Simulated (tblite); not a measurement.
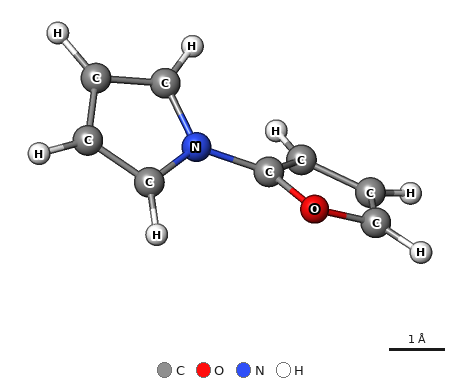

Starting structure of C$_{8}$H$_{7}$NO. Style: ball-and-stick. Shown from a free direction.

Computed with GFN2-xTB geometry optimisation, gas phase in tblite.

```xyz
17

C     2.9215   -0.4257    0.2502
C     2.8078    0.4388   -0.8431
O     1.5350    0.6985   -1.0391
C     0.7913    0.0651   -0.1519
N    -0.6480    0.1064   -0.0516
C    -1.4336    1.1699   -0.3428
C    -2.7247    0.7926   -0.1332
C    -2.7581   -0.5194    0.2924
C    -1.4363   -0.9343    0.3256
C     1.6219   -0.6641    0.6952
H     3.8205   -0.8447    0.6918
H     3.5975    0.8440   -1.4405
H    -1.1283    2.1565   -0.6623
H    -3.6048    1.4217   -0.2705
H    -3.6189   -1.1359    0.5454
H    -1.0316   -1.8828    0.6089
H     1.2815   -1.2747    1.5154
```

Predict the outcome.

Answer. Over 87 geometry steps the energy falls by 8.86 kcal/mol. H17 moves most after the best rigid fit: 0.73 Å. Largest moves by element: H 0.73 Å, O 0.45 Å, C 0.35 Å, N 0.07 Å. Some distances before and after: C4–N5 1.443 → 1.378 Å, C1–C2 1.398 → 1.357 Å, C2–O3 1.314 → 1.351 Å, C7–C8 1.380 → 1.413 Å. Among the angles between lasting bonds that change: O3–C4–N5 126.5° → 118.0°, N5–C6–H13 128.1° → 120.7°, O3–C2–H12 123.8° → 116.9°. Among other motions, torsion angles change about C4–N5 by about 35°. The run took 1.3 s on 1 thread of AMD EPYC 7R43 64-Core Processor, on a shared host.

Final geometry:

```xyz
17

C     2.9126   -0.4856    0.1147
C     2.7331    0.6626   -0.5863
O     1.4189    0.9579   -0.6848
C     0.7494   -0.0158   -0.0371
N    -0.6261    0.0612    0.0034
C    -1.3850    1.0471   -0.5674
C    -2.6982    0.7794   -0.3165
C    -2.7464   -0.4153    0.4372
C    -1.4608   -0.8329    0.6177
C     1.6197   -0.9369    0.4784
H     3.8432   -0.9594    0.3487
H     3.4183    1.3415   -1.0515
H    -0.9241    1.8515   -1.1042
H    -3.5377    1.3660   -0.6324
H    -3.6292   -0.9038    0.7993
H    -1.0757   -1.6900    1.1312
H     1.3808   -1.8154    1.0394
```

After the run, drawn alike:

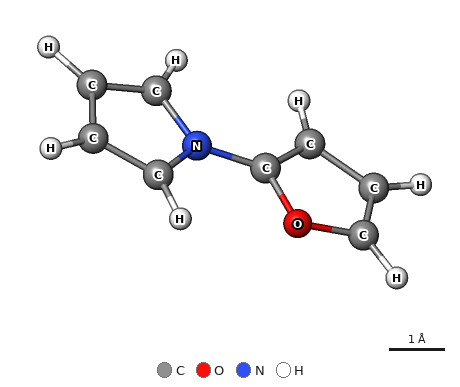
